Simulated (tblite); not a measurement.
**Geometry relaxation of C₅H₅FO**

C₅H₅FO, computed with GFN2-xTB geometry optimisation, gas phase (tblite 0.8.0).

It belongs to a series of runs on one base structure; here: H replaced by CHO.

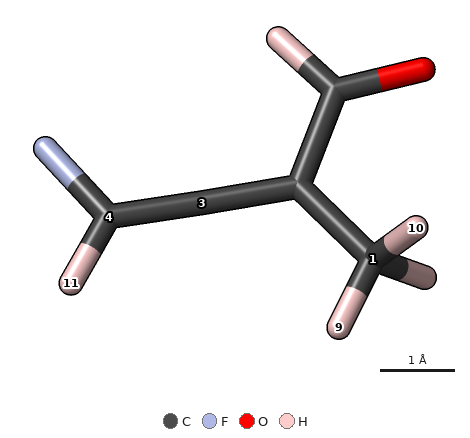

Figure 1. The structure as given in the input (stick view, seen at a tilt; atoms are numbered from 1 in the order of the input). Bond lengths as drawn: C–C 1.28 to 1.49 Å, C–F 1.35 Å, C–H 1.09 to 1.11 Å and C–O 1.22 Å.

Key numbers

| quantity | value |
| --- | --- |
| outcome | converged |
| total energy | −597.4840 eV |
| hardware | 1 CPU thread, shared host |
| peak memory | 0.18 GiB |

Input file
```
{"job": {"kind": "relax", "xc": "GFN2-xTB", "basis": "xTB"}, "charge": 0, "multiplicity": 1}
C     -1.271500    -0.766000    -0.709100
C     -0.294800     0.116000    -0.019600
C      0.983400    -0.171000     0.140400
C      2.230400    -0.425400     0.280800
F      3.057900     0.407600     0.939800
C     -0.806400     1.386100     0.548400
O     -1.974200     1.729200     0.453900
H     -2.076800    -1.053600    -0.020400
H     -0.805700    -1.681000    -1.085300
H     -1.727800    -0.239700    -1.556400
H      2.744600    -1.317300    -0.062500
H     -0.057800     2.014600     1.064200
```

The first line tells a small driver script what to run in tblite; the rest is the geometry in Å.

Run as:
```bash
OMP_NUM_THREADS=1 python <driver script> task.json out
```

Log
```
step      E/eV     max force
  0    -595.28033    1.961
  1    -595.33462    2.051
  2    -595.38301    1.009
  3    -595.46293    1.473
  4    -595.50840    4.035
  5    -595.64754    2.232
  6    -595.77859    1.181
  7    -595.95228    1.600
  8    -596.12752    2.311
  9    -596.35558    2.522
 10    -596.60242    1.834
 11    -596.87686    1.242
 12    -597.01754    1.841
 13    -597.14179    1.677
 14    -597.21798    1.188
 15    -597.28059    1.076
 16    -597.33682    0.693
 17    -597.37715    0.528
 18    -597.41291    0.533
 19    -597.44263    0.417
 20    -597.45417    0.236
 21    -597.46095    0.255
 22    -597.46690    0.252
 23    -597.47227    0.164
 24    -597.47503    0.075
 25    -597.47566    0.066
 26    -597.47661    0.081
 27    -597.47716    0.056
 28    -597.47769    0.058
 29    -597.47819    0.061
 30    -597.47892    0.087
 31    -597.47973    0.090
 32    -597.48036    0.064
 33    -597.48074    0.049
 34    -597.48105    0.043
 35    -597.48139    0.057
 36    -597.48171    0.050
 37    -597.48191    0.029
 38    -597.48203    0.029
 39    -597.48213    0.032
 40    -597.48227    0.038
 41    -597.48242    0.037
 42    -597.48255    0.032
 43    -597.48268    0.031
 44    -597.48284    0.032
 45    -597.48300    0.036
 46    -597.48314    0.030
 47    -597.48325    0.025
 48    -597.48334    0.024
 49    -597.48345    0.028
 50    -597.48357    0.032
 51    -597.48367    0.032
 52    -597.48375    0.029
 53    -597.48381    0.020
 54    -597.48387    0.022
 55    -597.48392    0.022
 56    -597.48396    0.016
 57    -597.48397    0.009
```

Trajectory as extended XYZ (Å, eV, eV/Å), 9 of the 58 frames kept, from step=0 to step=57
```
12
Properties=species:S:1:pos:R:3:forces:R:3 step=0 energy=-595.28033
C    -1.2715   -0.7660   -0.7091   -0.7710  -0.5600  -0.1840
C    -0.2948    0.1160   -0.0196   -0.3490   1.3400   0.5590
C     0.9834   -0.1710    0.1404   -1.6210  -0.1860  -0.3820
C     2.2304   -0.4254    0.2808    1.8890  -0.5110   0.1220
F     3.0579    0.4076    0.9398    0.5510   0.2190   0.4930
C    -0.8064    1.3861    0.5484   -0.2580  -0.1550  -0.5430
O    -1.9742    1.7292    0.4539    0.5550  -0.3290   0.0530
H    -2.0768   -1.0536   -0.0204    0.0950   0.1350  -0.1500
H    -0.8057   -1.6810   -1.0853    0.0420   0.2270   0.1240
H    -1.7278   -0.2397   -1.5564    0.0750   0.0080   0.2390
H     2.7446   -1.3173   -0.0625   -0.0020   0.1000  -0.1850
H    -0.0578    2.0146    1.0642   -0.2050  -0.2870  -0.1470
12
Properties=species:S:1:pos:R:3:forces:R:3 step=7 energy=-595.95228
C    -1.3033   -0.7741   -0.6440   -0.5360  -0.5870   0.2310
C    -0.2715    0.1336   -0.0645   -0.8350   0.7880   0.1260
C     0.9624   -0.2529    0.1503    1.5740  -0.0190   0.2870
C     2.2827   -0.3840    0.2556   -0.9710   0.1790  -0.1060
F     3.0629    0.2932    1.1293   -0.3260  -0.6720   0.6960
C    -0.8055    1.4503    0.3973    0.3920  -0.3890   0.2120
O    -1.9854    1.7034    0.4467    0.2820  -0.0680  -0.3900
H    -2.1465   -1.0678    0.0022    0.4440   0.1940  -0.0830
H    -0.8003   -1.6528   -1.0351   -0.1630  -0.2270   0.1040
H    -1.7221   -0.2303   -1.4899   -0.1190   0.0740   0.0390
H     2.8047   -1.2080   -0.2110    0.3000   0.5880  -0.6970
H    -0.0769    1.9887    1.0370   -0.0420   0.1380  -0.4190
12
Properties=species:S:1:pos:R:3:forces:R:3 step=14 energy=-597.21798
C    -1.3091   -0.8239   -0.5920   -0.2620  -0.1810   0.5130
C    -0.2716    0.0841   -0.0041    0.2310  -0.1360  -0.2590
C     1.0060   -0.1582    0.1120    0.1030  -0.4780   0.1020
C     2.2775   -0.3611    0.2742   -0.4850   0.2640   0.2760
F     2.8297   -0.3885    1.5040    0.1730  -0.4940  -0.0850
C    -0.7516    1.4148    0.3806   -0.8450   0.0510  -0.8330
O    -1.9100    1.7065    0.2106    0.0160   0.4450   0.3420
H    -2.0943   -1.0203    0.1455    0.1340  -0.0110  -0.0290
H    -0.9029   -1.7815   -0.9282   -0.0280   0.3710  -0.0400
H    -1.8003   -0.2607   -1.3913    0.2020  -0.2630  -0.0340
H     2.9469   -0.5116   -0.5440    0.5770   0.2860  -0.1510
H    -0.0191    2.0998    0.8068    0.1840   0.1470   0.1980
12
Properties=species:S:1:pos:R:3:forces:R:3 step=21 energy=-597.46095
C    -1.3244   -0.8476   -0.5487   -0.0210  -0.0100  -0.0520
C    -0.2783    0.0844   -0.0267   -0.0270  -0.0110   0.0270
C     0.9929   -0.1895    0.1152   -0.0170   0.1100  -0.0130
C     2.2700   -0.3361    0.2855   -0.0720   0.0110   0.0500
F     2.8003   -0.7301    1.4578    0.0580  -0.1170   0.0840
C    -0.7750    1.4389    0.3227    0.0840   0.0630  -0.2040
O    -1.9068    1.8073    0.1706   -0.1590  -0.0970   0.0140
H    -2.0608   -1.0148    0.2382   -0.0120  -0.0380  -0.1360
H    -0.9280   -1.7957   -0.9004    0.1110   0.0200   0.1550
H    -1.8124   -0.3490   -1.3838   -0.1710  -0.0100   0.0280
H     3.0305   -0.1895   -0.4667    0.0110   0.0420  -0.0850
H    -0.0067    2.1212    0.7103    0.2160   0.0350   0.1310
12
Properties=species:S:1:pos:R:3:forces:R:3 step=28 energy=-597.47769
C    -1.3230   -0.8452   -0.5512   -0.0210  -0.0350  -0.0170
C    -0.2811    0.0970   -0.0362   -0.0300  -0.0180  -0.0050
C     0.9907   -0.1733    0.1165   -0.0360   0.0140   0.0430
C     2.2649   -0.3353    0.2953   -0.0200  -0.0040  -0.0310
F     2.7975   -0.7936    1.4446   -0.0230  -0.0070   0.0090
C    -0.7691    1.4523    0.3063   -0.0010   0.0290   0.0020
O    -1.9067    1.8115    0.1673   -0.0040   0.0150   0.0140
H    -2.0616   -1.0240    0.2293    0.0290  -0.0020   0.0260
H    -0.8986   -1.7921   -0.8680    0.0460  -0.0030  -0.0070
H    -1.8479   -0.3748   -1.3810    0.0260  -0.0130  -0.0270
H     3.0229   -0.1449   -0.4527    0.0110  -0.0190  -0.0290
H     0.0132    2.1217    0.7037    0.0220   0.0440   0.0220
12
Properties=species:S:1:pos:R:3:forces:R:3 step=36 energy=-597.48171
C    -1.3123   -0.8490   -0.5547   -0.0130  -0.0170  -0.0100
C    -0.2915    0.1158   -0.0371    0.0020  -0.0330  -0.0150
C     0.9769   -0.1608    0.1279    0.0160   0.0300  -0.0160
C     2.2493   -0.3449    0.2902    0.0280  -0.0030  -0.0020
F     2.7845   -0.8011    1.4394    0.0060  -0.0170  -0.0020
C    -0.7724    1.4715    0.3104   -0.0370   0.0020   0.0340
O    -1.9098    1.8366    0.1859   -0.0060   0.0130  -0.0110
H    -2.0468   -1.0420    0.2259   -0.0050   0.0000  -0.0040
H    -0.8564   -1.7859   -0.8612    0.0130   0.0090   0.0120
H    -1.8395   -0.4038   -1.3971    0.0170   0.0140   0.0180
H     3.0028   -0.1705   -0.4679   -0.0140  -0.0180   0.0100
H     0.0164    2.1336    0.7122   -0.0060   0.0200  -0.0150
12
Properties=species:S:1:pos:R:3:forces:R:3 step=43 energy=-597.48268
C    -1.3064   -0.8516   -0.5517    0.0080   0.0200   0.0000
C    -0.2941    0.1219   -0.0311    0.0080  -0.0010   0.0060
C     0.9777   -0.1455    0.1271    0.0020  -0.0120   0.0130
C     2.2478   -0.3492    0.2872    0.0100  -0.0150  -0.0160
F     2.7803   -0.8163    1.4337   -0.0150  -0.0010  -0.0090
C    -0.7814    1.4773    0.3129   -0.0060   0.0050   0.0150
O    -1.9184    1.8437    0.1883   -0.0040  -0.0280  -0.0120
H    -2.0466   -1.0501    0.2226    0.0190   0.0090  -0.0080
H    -0.8397   -1.7847   -0.8552   -0.0120   0.0270   0.0070
H    -1.8281   -0.4035   -1.3960    0.0020  -0.0210   0.0030
H     3.0021   -0.1855   -0.4721   -0.0070   0.0010   0.0050
H     0.0080    2.1429    0.7082   -0.0050   0.0160  -0.0040
12
Properties=species:S:1:pos:R:3:forces:R:3 step=50 energy=-597.48357
C    -1.2984   -0.8468   -0.5468    0.0170   0.0070   0.0010
C    -0.2916    0.1312   -0.0231   -0.0060   0.0140  -0.0050
C     0.9807   -0.1362    0.1297   -0.0090   0.0060   0.0020
C     2.2482   -0.3610    0.2815   -0.0310   0.0070   0.0040
F     2.7731   -0.8431    1.4246    0.0210  -0.0090   0.0100
C    -0.7909    1.4840    0.3156    0.0080  -0.0100  -0.0180
O    -1.9323    1.8343    0.1843    0.0060  -0.0040   0.0110
H    -2.0410   -1.0496    0.2240    0.0180   0.0150  -0.0090
H    -0.8230   -1.7758   -0.8462   -0.0080  -0.0120   0.0030
H    -1.8175   -0.4069   -1.3964   -0.0050   0.0020   0.0060
H     3.0028   -0.1951   -0.4757    0.0110  -0.0070  -0.0080
H    -0.0090    2.1643    0.7023   -0.0220  -0.0090   0.0020
12
Properties=species:S:1:pos:R:3:forces:R:3 step=57 energy=-597.48397
C    -1.2919   -0.8437   -0.5476   -0.0020   0.0020   0.0040
C    -0.2886    0.1381   -0.0255    0.0020   0.0050   0.0030
C     0.9824   -0.1302    0.1342    0.0010   0.0060   0.0000
C     2.2482   -0.3670    0.2815    0.0020   0.0000   0.0030
F     2.7768   -0.8530    1.4217    0.0000  -0.0010   0.0000
C    -0.7973    1.4864    0.3140    0.0020   0.0000  -0.0040
O    -1.9421    1.8268    0.1861   -0.0020  -0.0030   0.0020
H    -2.0330   -1.0418    0.2249   -0.0070   0.0000   0.0060
H    -0.8180   -1.7749   -0.8421    0.0000  -0.0010  -0.0050
H    -1.8134   -0.4065   -1.3969    0.0010  -0.0030  -0.0080
H     3.0013   -0.2080   -0.4793    0.0010   0.0000  -0.0010
H    -0.0231    2.1732    0.7028    0.0010  -0.0050   0.0010
```

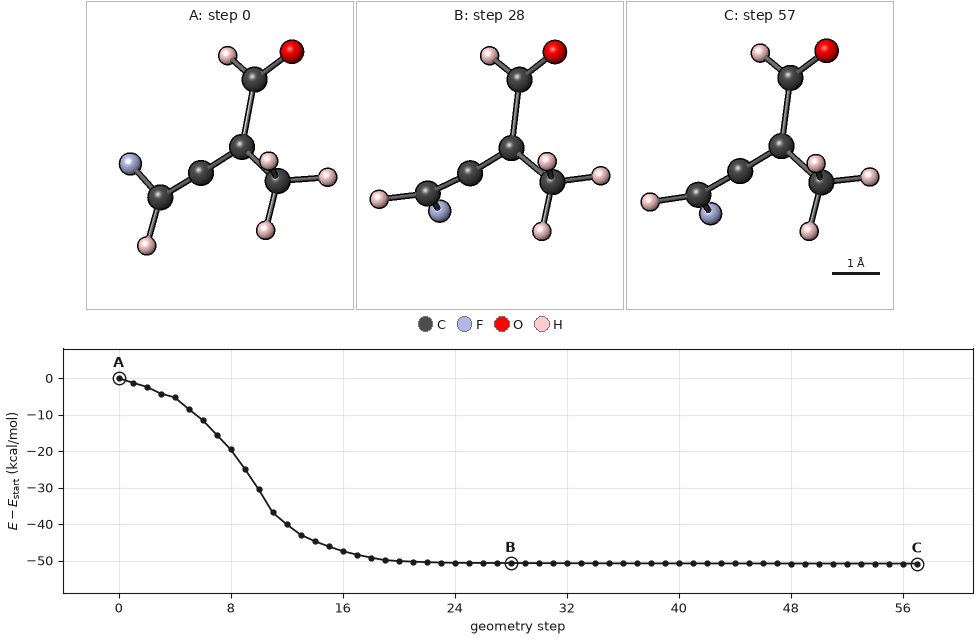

Figure 2. Frames of the relaxation (ball-and-stick view, seen at a tilt) above the curves, on which the letters mark them (steps are counted from 0).

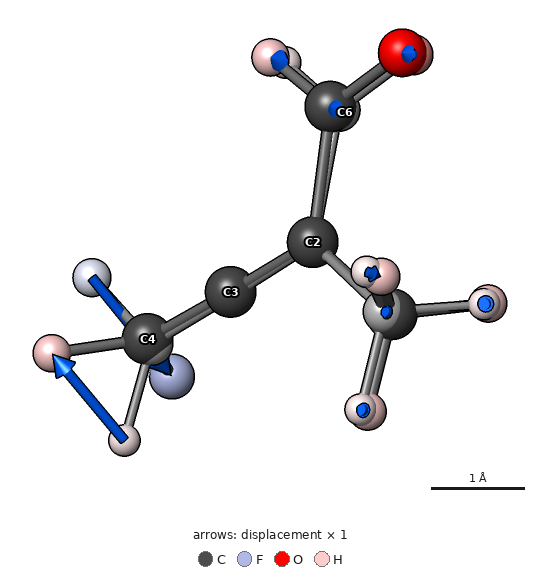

Figure 3. Start (faint) and end (solid) with the displacements as blue arrows, at true length (ball-and-stick view, seen at a tilt). The two geometries are laid on each other by the best rigid fit. F5 moves most after the best rigid fit: 1.41 Å. Largest moves by element: F 1.41 Å, H 1.26 Å, O 0.19 Å, C 0.17 Å. Among the contacts that change: C6–O7 1.221 → 1.201 Å, C3–C4 1.280 → 1.296 Å, C1–C2 1.486 → 1.498 Å, C2–C3 1.320 → 1.309 Å. After 57 geometry steps the energy has fallen by 50.8 kcal/mol. Largest force component: 1.9 eV/Å at the start, 0.008 eV/Å at the end. (Atoms are counted from 1 in the order of the input.)

Timing: the GFN2-xTB geometry optimisation behind this (12 atoms in its input) needed 0.2 s (wall time) on one thread of Arm Neoverse V2. The machine was shared, so the time is rough.
